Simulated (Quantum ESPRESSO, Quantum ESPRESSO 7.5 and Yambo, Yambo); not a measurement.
**Beyond one shot: HfS2 (1T monolayer)**

Aim: iterate the self-energy on HfS2 (1T monolayer) and follow the gap from cycle to cycle.

Method: PBE and many-body steps on it, plane waves, in Quantum ESPRESSO 7.5 and Yambo 5.3.0.

## (1) The structure

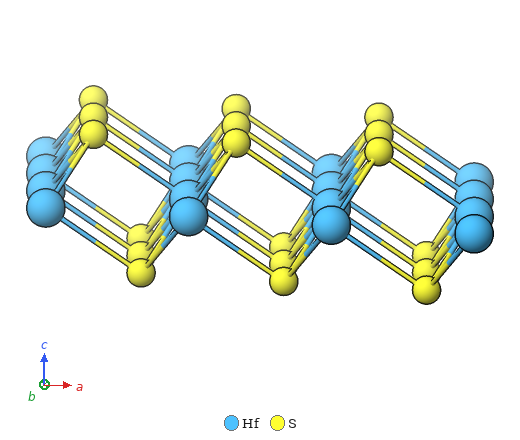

The cell as given, nearly edge on (hafnium blue, sulfur yellow). 3×3×1 cells are drawn. Some periodic images of atoms are drawn too.

The cell holds 3 atoms: 1 Hf and 2 S. Cell: a = 3.650 Å, b = 3.650 Å, c = 16.000 Å, α = 90.0°, β = 90.0°, γ = 120.0°. Vacuum lies along c.

The structure was relaxed with PBE. The runs that relaxed it are not among those shown. Spin-orbit coupling is left out unless a step names it.

## (2) Empty states on the mesh, 6×6×1 mesh, 98 bands

This step: Quantum ESPRESSO 7.5; DFT, PBE, plane waves, norm-conserving pseudopotentials.

The sums over transitions need many empty states on a uniform mesh; this step solves for them.

Contents of pw.in:

```
&control
  calculation = 'nscf'
  prefix = 'x'
  outdir = 'o'
  pseudo_dir = 'pseudo'
/
&system
  ibrav = 0
  nat = 3
  ntyp = 2
  ecutwfc = 50.0
  nbnd = 98
  force_symmorphic = .true.
/
&electrons
  conv_thr = 1e-9
  electron_maxstep = 80
  diago_full_acc = .true.
  diago_thr_init = 5e-6
/
ATOMIC_SPECIES
  Hf 178.49 Hf.upf
  S 32.06 S.upf
CELL_PARAMETERS angstrom
  3.6503442971 -0.0000000003 0.0000000000
  -1.8251721483 3.1612908940 0.0000000000
  0.0000000000 0.0000000000 16.0000000000
ATOMIC_POSITIONS crystal
  Hf 0.0000000000 0.0000000000 0.5000000000
  S 0.3333333333 0.6666666667 0.5903232058
  S 0.6666666667 0.3333333333 0.4096767942
K_POINTS automatic
  6 6 1 0 0 0
```

The run is started by

```sh
> OMP_NUM_THREADS=1 mpirun -n 4 pw.x -nk 4 -in pw.in > pw.out
```

Output:

```text
Program PWSCF v.7.5 starts

     This program is part of the open-source Quantum ESPRESSO suite
     for quantum simulation of materials; please cite
         "P. Giannozzi et al., J. Phys.:Condens. Matter 21 395502 (2009);
         "P. Giannozzi et al., J. Phys.:Condens. Matter 29 465901 (2017);
         "P. Giannozzi et al., J. Chem. Phys. 152 154105 (2020);
     in publications or presentations arising from this work. More details at

     Atomic positions and unit cell read from directory:
     o/x.save/

     Message from routine setup:
[...]
32.4917  33.3769

          k = 0.0000 0.3849 0.0000 (  7430 PWs)   bands (ev):

[...]
29.2292  29.5946  30.1543  30.4600  30.4964  30.5875  30.9545  31.1826
    31.5682  31.8247  31.8629  31.9506  32.4309  32.5925  32.8814  33.1649
    33.4123  33.5525

          k =-0.0000-0.5774 0.0000 (  7426 PWs)   bands (ev):

     [... further k-points ...]

     highest occupied, lowest unoccupied level (ev):    -1.4963   -0.1634

     XML data file, pseudopotentials, collected wavefunctions

=------------------------------------------------------------------------------=
   JOB DONE.
=------------------------------------------------------------------------------=
```

The job ended after 15 s (4 MPI ranks of Arm Neoverse V1, shared host; peak memory 0.5 GiB).

This step gave:

```
gap                                                           : 1.333 eV
k of the valence top                                          : 0, 0, 0
k of the conduction bottom                                    : 0, -0.5, 0
least direct gap                                              : 2.101 eV
k points computed                                             : 7
lowest point of the top converged band, above the valence top : 33.53 eV
```

On this mesh the gap is 1.333 eV.

The density comes from a self-consistent run that is not shown.

## (3) Conversion and set-up

This step: Yambo 5.3.0; conversion and set-up on PBE, plane waves, norm-conserving pseudopotentials.

The states are converted to the many-body program's format and the q mesh is built.

The run is started by

```sh
> (cd o/x.save; p2y > p2y.log; mv SAVE ../..); yambo > setup.log
```

Output:

```text
 Yambo, version 5.3.0

 [02] CORE Variables Setup
 =========================

  [02.01] Unit cells
  ==================

  Cell kind             :  HCP
  Atoms in the cell     :  Hf  S
  number of Hf atoms    :  1
  number of S  atoms    :  2

  List of atomic masses
  Mass of Hf    :  178.4900
  Mass of S     :  32.06000

  List of atomic coordinates    : [cc]
  Hf1       :   0.00000   0.00000  15.11781  order 1
  S1       : -0.29953E-10   3.9826       17.849      order 2
  S2       :   3.44908   1.99132  12.38683  order 3

[...]
BZ  Q-points                                      :   36

 K/Q-points units:
 rlu = crystal or reduced units; cc = cartesian coordinates; iku = interal k-units

 Q [1]          [rlu]:  0.000000  0.000000  0.000000
 Q [2]          [rlu]:  0.15520E-16  0.16667       0.0000
 Q [3]          [rlu]:  0.31040E-16  0.33333       0.0000
 Q [4]          [rlu]: -0.46560E-16 -0.50000       0.0000
 Q [5]          [rlu]:  0.166667  0.166667  0.000000
 Q [6]          [rlu]:  0.166667  0.333333  0.000000
 Q [7]          [rlu]:  0.333333  0.333333  0.000000

  [03.01] X indexes
  =================

   [03.01.01] Sigma indexes
   ========================

 [06] Game Over & Game summary
```

## (4) G0W0

G0W0 replaces the xc potential by the self-energy, built once from these orbitals. Only a window of levels is corrected, while the sums run over the empty bands that the input names.

This step: G0W0 on PBE, plane waves, norm-conserving pseudopotentials.

Contents of gw1.in:

```
HF_and_locXC
gw0
dyson
ppa
em1d
rim_cut
rim_w
RandQpts= 3000000
RandGvec= 100 RL
CUTGeo= "slab z"
RandGvecW= 9 RL
EXXRLvcs= 50 Ry
VXCRLvcs= 200 Ry
Chimod= "HARTREE"
% BndsRnXp
 1 | 98 |
%
NGsBlkXp= 8 Ry
% LongDrXp
 1 | 1 | 0 |
%
% GbndRnge
 1 | 98 |
%
DysSolver= "n"
ExtendOut
PPAPntXp= 27.21138 eV
% QPkrange
 1 | 7 | 5 | 17 |
%
```

The run is started by

```sh
> OMP_NUM_THREADS=1 mpirun -n 4 yambo -F gw1.in -J gw1 -C gw1 > gw1.log
```

Output:

```text
 Yambo, version 5.3.0

 [02] CORE Variables Setup
 =========================

  [... cell, symmetries and grids as in the set-up ...]

  [02.05] Energies & Occupations
  ==============================

  [X] === General ===
  [X] Electronic Temperature                        :  0.000000  0.000000 [eV K]
  [X] Bosonic    Temperature                        :  0.000000  0.000000 [eV K]
  [X] Finite Temperature mode                       : no
  [X] El. density                                   :  0.12998E+24 [cm-3]
  [X] Fermi Level                                   : -1.496331 [eV]

  [X] === Gaps and Widths ===
  [X] Conduction Band Min                           :  1.332935 [eV]
  [X] Valence Band Max                              :  0.000000 [eV]
  [X] Filled Bands                                  :  12
  [X] Empty Bands                                   :   13   98
  [X] Direct Gap                                    :  2.101192 [eV]
  [X] Direct Gap localized at k                     :  1
  [X] Indirect Gap                                  :  1.332935 [eV]
  [X] Indirect Gap between kpts                     :   1   4
  [X] Last valence band width                       :  1.727532 [eV]
  [X] 1st conduction band width                     :  1.477327 [eV]

 [03] Transferred momenta grid and indexing
 ==========================================

 IBZ Q-points                                      :   7
 BZ  Q-points                                      :   36

 K/Q-points units:
 rlu = crystal or reduced units; cc = cartesian coordinates; iku = interal k-units

 Q [1]          [rlu]:  0.000000  0.000000  0.000000
 Q [2]          [rlu]:  0.15520E-16  0.16667       0.0000
 Q [3]          [rlu]:  0.31040E-16  0.33333       0.0000
 Q [4]          [rlu]: -0.46560E-16 -0.50000       0.0000
 Q [5]          [rlu]:  0.166667  0.166667  0.000000
 Q [6]          [rlu]:  0.166667  0.333333  0.000000
 Q [7]          [rlu]:  0.333333  0.333333  0.000000

 [04] Coloumb potential Random Integration (RIM)
 ===============================================

 Performing RIM of v_slab

  [04.01] RIM initialization
  ==========================

  * Diagonal components only detected *

  8 x (sBL volume)        :  0.044240 [a.u.]
  sBZ random points       :  3000000
  Points outside the sBZ  :  24000829
  RL volume               :  0.199079 [a.u.]
  Integrated volume       :  0.199072 [a.u.]

  [04.02] RIM integrals
  =====================

  Gamma point sphere radius             :  0.041160 [a.u.]
  Points outside the sphere             :  2398884
  [Int_sBZ(q=0) 1/q^2]*(Vol_sBZ)^(-1/3) =:  7.559468
                                 should be <:  7.795600

  Summary of Coulomb integrals for non-metallic bands |Q|[au] RIM/Bare

  Q [1] 0.100000E-4 0.969710 * Q [2] 0.175293 1.031939
  Q [5] 0.303617 1.033712 * Q [3] 0.350587 1.028690
  Q [6] 0.463782 1.018975 * Q [4] 0.525880 1.015312
  Q [7] 0.607234 1.011534
  Non-periodic chartesian directions : none
  Optical renormalization            :  30.23562 [au]
  Polarizability dimension           : length

 [05] Coloumb potential CutOffslab
 =================================

 Cut directionsZ
 Slab Cutoff:Z
 Symmetry test passed : yes

 [06] Dipoles
 ============

  [06.01] Setup: observables and procedures
  =========================================

  [WARNING] [x,Vnl] slows the Dipoles computation. To neglect it rename the ns.kb_pp file

 [07] Dynamic Dielectric Matrix (PPA)
 ====================================

 [WR./gw1//ndb.pp]---------------------------------------------------------------
  Brillouin Zone Q/K grids (IBZ/BZ)                :    7   36    7   36
  RL vectors                                       :   9439 [WF]
  Coulomb cutoff potential                         : slab z
  Electronic Temperature                           :  0.000000 [K]
  Bosonic    Temperature                           :  0.000000 [K]
  PPA    diel. fun.  energies                      : Perdew, Burke & Ernzerhof(X)+Perdew, Burke & Ernzerhof(C)
[...]
<6|nlXC|6> = -21.48113 -0.69160E-18 <6|lXC|6> = -13.90238  0.18882E-15
 <7|nlXC|7> = -15.89963  0.54791E-17 <7|lXC|7> = -11.80885 -0.37763E-15
 <8|nlXC|8> = -16.61082  0.26143E-17 <8|lXC|8> = -13.44342  0.37763E-15
 <9|nlXC|9> = -16.61082 -0.86875E-17 <9|lXC|9> = -13.44342 -0.68134E-32
 <10|nlXC|10> = -15.18994  0.52057E-17 <10|lXC|10> = -12.19422  0.22268E-29
[...]
Corrections @ K [2] :  [eV]
[...]
Corrections @ K [3] :  [eV]
[...]
Corrections @ K [4] :  [eV]
[...]
Corrections @ K [5] :  [eV]
[...]
Corrections @ K [6] :  [eV]
[...]
Corrections @ K [7] :  [eV]
[...]
<15|nlXC|15> = -7.796790  0.25554E-17 <15|lXC|15> = -13.60752  0.82607E-16
 <16|nlXC|16> = -7.799239  0.87199E-18 <16|lXC|16> = -13.36724  0.47204E-16
 <17|nlXC|17> = -7.799260 -0.16816E-17 <17|lXC|17> = -13.36726 -0.18882E-15

  [08.01] Hartree-Fock occupations report
  =======================================

  [Hartree-Fock] === General ===
  [Hartree-Fock] Electronic Temperature             :  0.000000  0.000000 [eV K]
  [Hartree-Fock] Bosonic    Temperature             :  0.000000  0.000000 [eV K]
  [Hartree-Fock] Finite Temperature mode            : no
  [Hartree-Fock] El. density                        :  0.12998E+24 [cm-3]
  [Hartree-Fock] Fermi Level                        : -1.496331 [eV]

  [Hartree-Fock] === Gaps and Widths ===
  [Hartree-Fock] Conduction Band Min                :  5.801343 [eV]
  [Hartree-Fock] Valence Band Max                   : -2.424818 [eV]
  [Hartree-Fock] Filled Bands                       :  12
  [Hartree-Fock] Empty Bands                        :   13   98
  [Hartree-Fock] Direct Gap                         :  9.850519 [eV]
  [Hartree-Fock] Direct Gap localized at k          :   4
  [Hartree-Fock] Indirect Gap                       :  8.226161 [eV]
  [Hartree-Fock] Indirect Gap between kpts          :   1   4
  [Hartree-Fock] Last valence band width            :  2.813561 [eV]
  [Hartree-Fock] 1st conduction band width          :  2.758703 [eV]

 [09] Dyson equation: Newton solver
 ==================================

  [09.01] RIM-W interpolation
  ===========================

  [WARNING] RIM-W works only for 2D semiconductors with slab cutoff
  Found compatible q grid: 2D
  q_min[ 1 ]:  0.16667      0.39083E-12   0.0000     [rlu]
   0.166667  0.083333  0.000000 [iku]
  q_min[ 2 ]:  0.15520E-16  0.16667       0.0000     [rlu]
   0.15816E-10  0.16667       0.0000     [iku]
  G-vectors :   9
  G-vectors loaded:   63
  Number of interpolated frequencies:  2

  Evaluating coefficients q = 0
  Evaluating coefficients q = 0

  [09.02] RIM-W integrals
  =======================

  8 x (sBL volume)        :  0.044240 [a.u.]
  sBZ random points       :  3000000
  Points outside the sBZ  :  24000829
  RL volume               :  0.199079 [a.u.]
  Integrated volume       :  0.199072 [a.u.]

  [09.03] RIM integrals
  =====================

  Comparison between head Wc = W - v averages: < Wc > [au] RIM-W/RIM

   < -Wc [Q = 1] > 0.316557E-1 0.367452E-4 * < -Wc [Q = 2] > 0.004661 0.004476
   < -Wc [Q = 3] > 0.839629E-3 0.822921E-3 * < -Wc [Q = 4] > 0.288240E-3 0.285281E-3
   < -Wc [Q = 5] > 0.001222 0.001192 * < -Wc [Q = 6] > 0.404614E-3 0.399948E-3
   < -Wc [Q = 7] > 0.195281E-3 0.193956E-3

  Comparison between head Wc = W - v averages: < Wc > [au] RIM-W/RIM

   < -Wc [G = 1,G`=0] > 0.316557E-1 0.367452E-4 * < -Wc [G = 2,G`=0] >-0.002127 0.000000
   < -Wc [G = 3,G`=0] >-0.002127 0.000000 * < -Wc [G = 4,G`=0] > 0.509705E-4  0.00000
   < -Wc [G = 5,G`=0] > 0.509503E-4  0.00000 * < -Wc [G = 6,G`=0] > 0.114028E-3  0.00000
   < -Wc [G = 7,G`=0] > 0.114064E-3  0.00000 * < -Wc [G = 8,G`=0] >-0.330767E-4  0.00000
   < -Wc [G = 9,G`=0] >-0.330830E-4  0.00000

 [10] G0W0 (W PPA)
 =================

 [  GW  ] Bands range     :    1   98
 [GW/PPA] G damping       :  0.100000 [eV]

 QP @ state[ 1 ] K range:   1   7
 QP @ state[ 1 ] b range:   5  17

  Sc/G bands                                       :    1   98
  Sc/G damping                                     :  0.100000 ev
  Sc bands terminator                              : no
  Sx RL components                                 :   7467

  QP @ state[ 1 ] K range                          :   1   7
  QP @ state[ 1 ] b range                          :   5  17
  GF energies kind                                 : Perdew, Burke & Ernzerhof(X)+Perdew, Burke & Ernzerhof(C)
  GF WF`s kind                                     : Perdew, Burke & Ernzerhof(X)+Perdew, Burke & Ernzerhof(C)
  Xs energies kind                                 : Perdew, Burke & Ernzerhof(X)+Perdew, Burke & Ernzerhof(C)
  Xs WF`s kind                                     : Perdew, Burke & Ernzerhof(X)+Perdew, Burke & Ernzerhof(C)

 [14] Game Over & Game summary
```

Numbers from this step:

```yaml
g0w0_gap_on_the_mesh: 2.979 eV
starting_gap_on_the_mesh: 1.333 eV
k_of_the_valence_top: 0, 0, 0
k_of_the_conduction_bottom: 0, -0.5, 0
least_direct_g0w0_gap_on_the_computed_points: 4.005 eV
z_at_the_valence_top: 0.7591
z_at_the_conduction_bottom: 0.7744
```

The gap on the mesh goes from 1.33 eV to 2.98 eV, a correction of +1.65 eV.

## (5) evGW0, cycle 1

This step: evGW0 on PBE, plane waves, norm-conserving pseudopotentials.

gw2.in, as its differences from gw1.in of step 4:

```diff
@@ -30 +30,2 @@
 %
+GfnQPdb= "E < ./gw1/ndb.QP"
```

The run is started by

```sh
> OMP_NUM_THREADS=1 mpirun -n 4 yambo -F gw2.in -J gw2,gw1_W -C gw2 > gw2.log
```

Output:

```text
 Yambo, version 5.3.0

 [02] CORE Variables Setup
 =========================

  [... cell, symmetries and grids as in the set-up ...]

  [02.05] Energies & Occupations
  ==============================

  [X] === General ===
  [X] Electronic Temperature                        :  0.000000  0.000000 [eV K]
  [X] Bosonic    Temperature                        :  0.000000  0.000000 [eV K]
  [X] Finite Temperature mode                       : no
  [X] El. density                                   :  0.12998E+24 [cm-3]
  [X] Fermi Level                                   : -1.496331 [eV]

  [X] === Gaps and Widths ===
  [X] Conduction Band Min                           :  1.332935 [eV]
  [X] Valence Band Max                              :  0.000000 [eV]
  [X] Filled Bands                                  :  12
  [X] Empty Bands                                   :   13   98
  [X] Direct Gap                                    :  2.101192 [eV]
  [X] Direct Gap localized at k                     :  1
  [X] Indirect Gap                                  :  1.332935 [eV]
  [X] Indirect Gap between kpts                     :   1   4
  [X] Last valence band width                       :  1.727532 [eV]
  [X] 1st conduction band width                     :  1.477327 [eV]

 [03] Transferred momenta grid and indexing
 ==========================================

 IBZ Q-points                                      :   7
 BZ  Q-points                                      :   36

 K/Q-points units:
 rlu = crystal or reduced units; cc = cartesian coordinates; iku = interal k-units

 Q [1]          [rlu]:  0.000000  0.000000  0.000000
 Q [2]          [rlu]:  0.15520E-16  0.16667       0.0000
 Q [3]          [rlu]:  0.31040E-16  0.33333       0.0000
[...]
[G+QP] Direct Gap localized at k                  :  1
  [G+QP] Indirect Gap                               :  2.978976 [eV]
  [G+QP] Indirect Gap between kpts                  :   1   4
  [G+QP] Last valence band width                    :  1.961876 [eV]
  [G+QP] 1st conduction band width                  :  1.732542 [eV]

  [coarse-grid] Minimum Bare Gap        [ev]:  1.332935
  [coarse-grid] Minimum Gap Correction  [ev]:  1.646041

  Eqp @ K [1]
  -57.91584 -28.74681 -28.65078 -28.65078 -12.12965 -10.69798  -4.26706  -2.54975
   -2.54955     -1.02622    -0.327677E-3   0.00000      4.00470      4.00475      4.67796      6.28104
    7.76778   7.65753   7.99958   8.25099   8.61908  10.31652  11.09201  11.76563
  Eqp @ K [2]
[...]
Eqp @ K [3]
[...]
Eqp @ K [4]
[...]
Eqp @ K [5]
[...]
Eqp @ K [6]
[...]
Eqp @ K [7]
[...]
-3.581980 -1.887033 -1.886968 -1.961876  4.711518  5.582846  5.583087  7.970636
    7.97080   9.92243  11.13743  11.20467  11.20467  12.28455  12.60309  12.60309

 [08] Dipoles
 ============

  [08.01] Setup: observables and procedures
  =========================================

 [09] Dynamic Dielectric Matrix (PPA)
 ====================================

  Sc/G bands                                       :    1   98
  Sc/G damping                                     :  0.100000 ev
  Sc bands terminator                              : no
  Sx RL components                                 :   7467

  QP @ state[ 1 ] K range                          :   1   7
  QP @ state[ 1 ] b range                          :   5  17
  GF energies kind                                 : Perdew, Burke & Ernzerhof(X)+Perdew, Burke & Ernzerhof(C)+ E < ./gw1/ndb.QP + @E Fit
  GF WF`s kind                                     : Perdew, Burke & Ernzerhof(X)+Perdew, Burke & Ernzerhof(C)
  Xs energies kind                                 : Perdew, Burke & Ernzerhof(X)+Perdew, Burke & Ernzerhof(C)
  Xs WF`s kind                                     : Perdew, Burke & Ernzerhof(X)+Perdew, Burke & Ernzerhof(C)

 [16] Game Over & Game summary
```

Numbers from this step:

```
quasiparticle gap on the mesh                         : 3.235 eV
gap of the density functional on the mesh             : 1.333 eV
k of the valence top                                  : 0, 0, 0
k of the conduction bottom                            : 0, -0.5, 0
least direct quasiparticle gap on the computed points : 4.322 eV
Z at the valence top                                  : 0.7648
Z at the conduction bottom                            : 0.8088
```

Against G0W0 in Yambo (6×6×1 mesh, 98 bands, screening to 108.8 eV, Godby-Needs plasmon pole), the gap moves by +0.256 eV.

The program's own table gives 3.550 eV, which is too large where the input levels are shifted: this version takes Σc at the unshifted level E₀, yet steps from the shifted one. The value above is the Newton step from E₀, E₀ + Z(Σc + Σx − Vxc), rebuilt from the printed columns.

(Part 1 of 2 ends here.)

[Paths, hosts, dates, memory and timing lines, banners, echoed tables and standing remarks are left out of the program output.]

[Logs are printed without paths, hosts, clocks, repeated set-up lines and the standing remarks that a program may print on its own settings, such as how far it seeks lower states.]

[Runs of the session that timed out or met a known fault of the program may be left out.]

[Hosts, paths, dates, database ids (printed as entryN), source tags and the programs' standing remarks are cut or masked in the printed files.]
